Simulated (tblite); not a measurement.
**Geometry relaxation, with input and output: C3H17FN2Si4 (part 1 of 2)**

The run: geometry relaxation of C3H17FN2Si4. Method and program: GFN2-xTB geometry optimisation, gas phase (tblite 0.8.0).

The run did not end well.

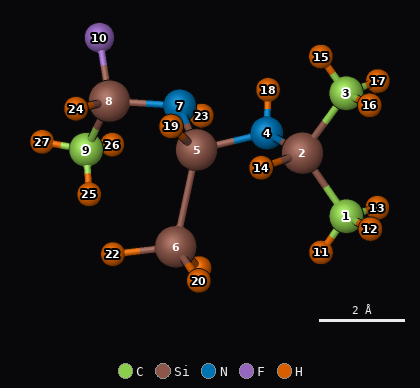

The structure as given in the input (ball-and-stick view, seen at a tilt; atoms are numbered from 1 in the order of the input). Bond lengths as drawn: C–H 1.08 to 1.11 Å, C–Si 1.84 to 1.85 Å, F–Si 1.60 Å, H–N 1.00 to 1.02 Å, H–Si 1.47 to 1.49 Å, N–Si 1.69 to 1.71 Å and Si–Si 2.35 Å.

### The input
```
{"job": {"xc": "GFN2-xTB", "basis": "xTB", "kind": "relax"}, "charge": 0, "multiplicity": 1}
C     -3.086000     1.585800    -0.135400
Si    -2.421000    -0.127900     0.017700
C     -3.659700    -1.384700    -0.538700
N     -0.995900    -0.284700    -0.905900
Si     0.421800    -0.317300     0.037900
Si     1.044100     1.747800     0.974400
N      1.378200    -0.934800    -1.211300
Si     2.962100    -1.310500    -0.748600
C      4.146500     0.053300    -1.095100
F      3.389100    -2.556700    -1.663400
H     -2.388800     2.334100     0.232400
H     -4.023200     1.693500     0.442200
H     -3.325800     1.827900    -1.168400
H     -2.122600    -0.391700     1.455000
H     -3.290600    -2.392000    -0.427900
H     -4.593400    -1.301500     0.054700
H     -3.924500    -1.227900    -1.592000
H     -1.010100    -1.185000    -1.394800
H      0.292500    -1.366400     1.065300
H      0.025100     2.230800     1.945100
H      1.232500     2.763300    -0.098000
H      2.352000     1.585700     1.678300
H      1.363400    -0.329300    -2.010700
H      3.012200    -1.737900     0.666600
H      3.959800     0.933100    -0.459600
H      4.069300     0.382400    -2.132900
H      5.173100    -0.262700    -0.914200
```

The first line tells a small driver script what to run in tblite; the rest is the geometry in Å.

Hardware: 1 CPU thread, shared host.

Launch command:
```bash
OMP_NUM_THREADS=1 python <driver script> task.json out
```

### The program's output
```
step      E/eV     max force
  0    -889.71865    1.852
  1    -889.88312    0.770
  2    -889.93387    0.525
  3    -889.99705    0.635
  4    -890.06586    0.851
  5    -890.12401    0.667
  6    -890.17543    0.386
  7    -890.21568    0.354
  8    -890.25230    0.483
  9    -890.28810    0.509
 10    -890.31405    0.364
 11    -890.33116    0.227
 12    -890.34273    0.216
 13    -890.35067    0.233
 14    -890.35943    0.237
 15    -890.37117    0.251
 16    -890.38324    0.221
 17    -890.39298    0.196
 18    -890.40016    0.210
 19    -890.40540    0.174
 20    -890.41064    0.145
 21    -890.41668    0.156
 22    -890.42094    0.163
 23    -890.42466    0.126
 24    -890.42796    0.102
 25    -890.43115    0.120
 26    -890.43444    0.117
 27    -890.43794    0.124
 28    -890.44133    0.123
 29    -890.44430    0.097
 30    -890.44685    0.102
 31    -890.44948    0.095
 32    -890.45243    0.106
 33    -890.45530    0.101
 34    -890.45797    0.106
 35    -890.46081    0.126
 36    -890.46361    0.127
 37    -890.46567    0.069
 38    -890.46687    0.072
 39    -890.46767    0.079
 40    -890.46852    0.093
 41    -890.46965    0.092
 42    -890.47123    0.056
 43    -890.47208    0.056
 44    -890.47288    0.067
 45    -890.47386    0.072
 46    -890.47483    0.055
 47    -890.47559    0.057
 48    -890.47613    0.049
 49    -890.47666    0.050
 50    -890.47728    0.053
 51    -890.47794    0.092
 52    -890.47861    0.061
 53    -890.47930    0.049
 54    -890.47981    0.047
 55    -890.48035    0.050
 56    -890.48107    0.051
 57    -890.48194    0.075
 58    -890.48306    0.087
 59    -890.48432    0.070
 60    -890.48558    0.071
 61    -890.48686    0.087
 62    -890.48744    0.188
 63    -890.48894    0.113
 64    -890.48994    0.066
 65    -890.49184    0.078
 66    -890.49288    0.115
 67    -890.49481    0.127
 68    -890.49618    0.065
 69    -890.49733    0.059
 70    -890.49823    0.094
 71    -890.49929    0.079
 72    -890.50067    0.164
 73    -890.50218    0.098
 74    -890.50353    0.079
 75    -890.50413    0.068
 76    -890.50487    0.064
 77    -890.50559    0.090
 78    -890.50680    0.095
 79    -890.50847    0.103
 80    -890.51043    0.098
 81    -890.51208    0.080
 82    -890.51335    0.143
 83    -890.51453    0.123
 84    -890.51621    0.118
 85    -890.51917    0.100
 86    -890.52048    0.079
 87    -890.52193    0.085
 88    -890.52367    0.089
 89    -890.52545    0.099
 90    -890.52679    0.087
 91    -890.52760    0.066
 92    -890.52823    0.076
 93    -890.52890    0.058
 94    -890.52966    0.067
 95    -890.53041    0.060
 96    -890.53105    0.044
 97    -890.53159    0.043
 98    -890.53205    0.043
 99    -890.53253    0.034
100    -890.53253    0.034
101    -890.53268    0.028
102    -890.53296    0.024
103    -890.53309    0.032
104    -890.53336    0.034
105    -890.53353    0.029
106    -890.53372    0.032
107    -890.53391    0.032
108    -890.53417    0.038
109    -890.53445    0.046
110    -890.53473    0.046
111    -890.53501    0.035
112    -890.53528    0.035
113    -890.53555    0.039
114    -890.53579    0.040
115    -890.53602    0.040
116    -890.53625    0.034
117    -890.53646    0.032
118    -890.53666    0.035
119    -890.53685    0.033
120    -890.53701    0.026
121    -890.53717    0.030
122    -890.53733    0.029
123    -890.53752    0.032
124    -890.53770    0.032
125    -890.53786    0.028
126    -890.53799    0.023
127    -890.53809    0.020
128    -890.53819    0.021
129    -890.53827    0.019
130    -890.53834    0.018
131    -890.53842    0.023
132    -890.53851    0.030
133    -890.53863    0.033
134    -890.53879    0.027
135    -890.53896    0.027
136    -890.53911    0.023
137    -890.53922    0.020
138    -890.53933    0.020
139    -890.53944    0.025
140    -890.53961    0.030
141    -890.53980    0.030
142    -890.53997    0.026
143    -890.54010    0.021
144    -890.54018    0.021
145    -890.54027    0.020
146    -890.54037    0.022
147    -890.54047    0.018
148    -890.54054    0.019
149    -890.54061    0.018
150    -890.54069    0.021
151    -890.54080    0.023
152    -890.54089    0.021
153    -890.54095    0.014
154    -890.54098    0.012
155    -890.54100    0.013
156    -890.54103    0.011
157    -890.54107    0.016
158    -890.54112    0.015
159    -890.54117    0.017
160    -890.54121    0.019
161    -890.54127    0.022
162    -890.54136    0.024
163    -890.54148    0.025
164    -890.54158    0.021
165    -890.54166    0.019
166    -890.54173    0.017
167    -890.54181    0.025
168    -890.54190    0.027
169    -890.54201    0.020
170    -890.54209    0.021
171    -890.54219    0.040
172    -890.54230    0.041
173    -890.54267    0.032
174    -890.54279    0.024
175    -890.54292    0.020
176    -890.54300    0.023
177    -890.54312    0.032
178    -890.54327    0.027
179    -890.54333    0.036
180    -890.54344    0.031
181    -890.54351    0.018
182    -890.54365    0.015
183    -890.54375    0.017
184    -890.54385    0.020
185    -890.54393    0.017
186    -890.54401    0.016
187    -890.54410    0.022
188    -890.54420    0.020
189    -890.54433    0.025
190    -890.54445    0.018
191    -890.54457    0.019
192    -890.54462    0.020
193    -890.54474    0.026
194    -890.54485    0.027
195    -890.54500    0.021
196    -890.54513    0.023
197    -890.54523    0.022
198    -890.54531    0.021
199    -890.54539    0.022
200    -890.54549    0.026
201    -890.54556    0.020
202    -890.54560    0.033
203    -890.54566    0.013
204    -890.54569    0.009
205    -890.54573    0.012
206    -890.54577    0.013
207    -890.54581    0.012
208    -890.54585    0.012
209    -890.54587    0.009
210    -890.54589    0.007
211    -890.54589    0.006
212    -890.54590    0.007
213    -890.54592    0.008
214    -890.54593    0.008
215    -890.54595    0.007
216    -890.54596    0.008
217    -890.54597    0.009
218    -890.54599    0.010
219    -890.54600    0.010
220    -890.54602    0.008
221    -890.54604    0.008
222    -890.54606    0.011
223    -890.54609    0.013
224    -890.54612    0.014
225    -890.54616    0.013
226    -890.54618    0.011
227    -890.54619    0.008
228    -890.54621    0.009
229    -890.54623    0.011
230    -890.54626    0.012
231    -890.54628    0.010
232    -890.54630    0.012
233    -890.54633    0.013
234    -890.54635    0.011
235    -890.54638    0.010
236    -890.54640    0.008
237    -890.54643    0.010
238    -890.54646    0.012
239    -890.54649    0.014
240    -890.54652    0.012
241    -890.54655    0.013
242    -890.54658    0.012
243    -890.54663    0.018
244    -890.54669    0.020
245    -890.54674    0.014
246    -890.54677    0.010
247    -890.54680    0.010
248    -890.54683    0.016
249    -890.54688    0.018
250    -890.54693    0.020
251    -890.54698    0.016
252    -890.54702    0.014
253    -890.54705    0.014
254    -890.54709    0.017
255    -890.54713    0.019
256    -890.54718    0.014
257    -890.54722    0.016
258    -890.54727    0.015
259    -890.54733    0.017
260    -890.54739    0.017
261    -890.54745    0.020
262    -890.54752    0.019
263    -890.54756    0.016
264    -890.54760    0.017
265    -890.54763    0.015
266    -890.54770    0.025
267    -890.54775    0.023
268    -890.54780    0.015
269    -890.54782    0.013
270    -890.54784    0.013
271    -890.54789    0.018
272    -890.54793    0.019
273    -890.54798    0.014
274    -890.54802    0.013
275    -890.54805    0.013
276    -890.54808    0.016
277    -890.54814    0.018
278    -890.54820    0.016
279    -890.54826    0.024
280    -890.54827    0.024
281    -890.54834    0.019
282    -890.54839    0.014
283    -890.54847    0.012
284    -890.54852    0.015
285    -890.54857    0.019
286    -890.54861    0.018
287    -890.54870    0.017
288    -890.54877    0.023
289    -890.54885    0.020
290    -890.54892    0.020
291    -890.54900    0.021
292    -890.54909    0.028
293    -890.54921    0.028
294    -890.54930    0.024
295    -890.54938    0.033
296    -890.54945    0.029
297    -890.54956    0.023
298    -890.54969    0.021
299    -890.54985    0.038
300    -890.55003    0.042
301    -890.55020    0.031
302    -890.55037    0.023
303    -890.55051    0.037
304    -890.55071    0.049
305    -890.55086    0.036
306    -890.55102    0.024
307    -890.55112    0.030
308    -890.55130    0.034
309    -890.55143    0.028
310    -890.55155    0.031
311    -890.55165    0.021
312    -890.55177    0.025
313    -890.55187    0.021
314    -890.55196    0.018
315    -890.55204    0.016
316    -890.55209    0.014
317    -890.55213    0.013
318    -890.55216    0.011
319    -890.55219    0.013
320    -890.55221    0.012
321    -890.55224    0.009
322    -890.55226    0.010
323    -890.55229    0.014
324    -890.55233    0.017
325    -890.55237    0.018
326    -890.55241    0.011
327    -890.55244    0.010
328    -890.55246    0.009
329    -890.55249    0.014
330    -890.55253    0.014
331    -890.55258    0.015
332    -890.55262    0.013
333    -890.55265    0.014
334    -890.55268    0.015
335    -890.55272    0.014
336    -890.55276    0.015
337    -890.55279    0.014
338    -890.55283    0.015
339    -890.55288    0.015
340    -890.55294    0.018
341    -890.55300    0.021
342    -890.55306    0.020
343    -890.55311    0.017
344    -890.55319    0.017
345    -890.55327    0.026
346    -890.55336    0.032
347    -890.55344    0.024
348    -890.55352    0.025
349    -890.55360    0.026
350    -890.55369    0.030
351    -890.55383    0.030
352    -890.55394    0.022
353    -890.55405    0.023
354    -890.55410    0.040
355    -890.55424    0.030
356    -890.55436    0.022
357    -890.55454    0.022
358    -890.55467    0.025
359    -890.55480    0.028
360    -890.55499    0.033
361    -890.55521    0.032
362    -890.55536    0.052
363    -890.55570    0.039
364    -890.55596    0.043
365    -890.55612    0.042
366    -890.55626    0.034
367    -890.55638    0.042
368    -890.55659    0.030
369    -890.55674    0.034
370    -890.55692    0.041
371    -890.55713    0.037
372    -890.55735    0.042
373    -890.55755    0.044
374    -890.55775    0.034
375    -890.55791    0.028
376    -890.55808    0.039
377    -890.55834    0.040
378    -890.55860    0.044
379    -890.55880    0.036
380    -890.55894    0.042
381    -890.55914    0.035
382    -890.55935    0.029
383    -890.55951    0.026
384    -890.55969    0.035
385    -890.55985    0.032
386    -890.55999    0.024
387    -890.56011    0.020
388    -890.56025    0.033
389    -890.56040    0.038
390    -890.56049    0.028
391    -890.56060    0.025
392    -890.56066    0.018
393    -890.56077    0.022
394    -890.56086    0.019
395    -890.56095    0.019
396    -890.56102    0.017
397    -890.56109    0.017
398    -890.56116    0.017
399    -890.56123    0.017
400    -890.56131    0.017
401    -890.56138    0.020
402    -890.56145    0.018
403    -890.56150    0.019
404    -890.56155    0.017
405    -890.56161    0.016
406    -890.56169    0.020
407    -890.56177    0.019
408    -890.56183    0.013
409    -890.56188    0.017
410    -890.56193    0.017
411    -890.56200    0.019
412    -890.56209    0.021
413    -890.56219    0.023
414    -890.56230    0.020
415    -890.56239    0.039
416    -890.56251    0.020
417    -890.56260    0.017
418    -890.56271    0.017
419    -890.56276    0.016
420    -890.56284    0.014
421    -890.56289    0.014
422    -890.56295    0.019
423    -890.56300    0.016
424    -890.56306    0.012
425    -890.56311    0.013
426    -890.56316    0.016
427    -890.56321    0.018
428    -890.56326    0.017
```

Run time: the GFN2-xTB geometry optimisation behind this (27 atoms in its input) lasted 14 s of wall time on one thread of Arm Neoverse N1. The machine was shared with other jobs, which can slow a run.
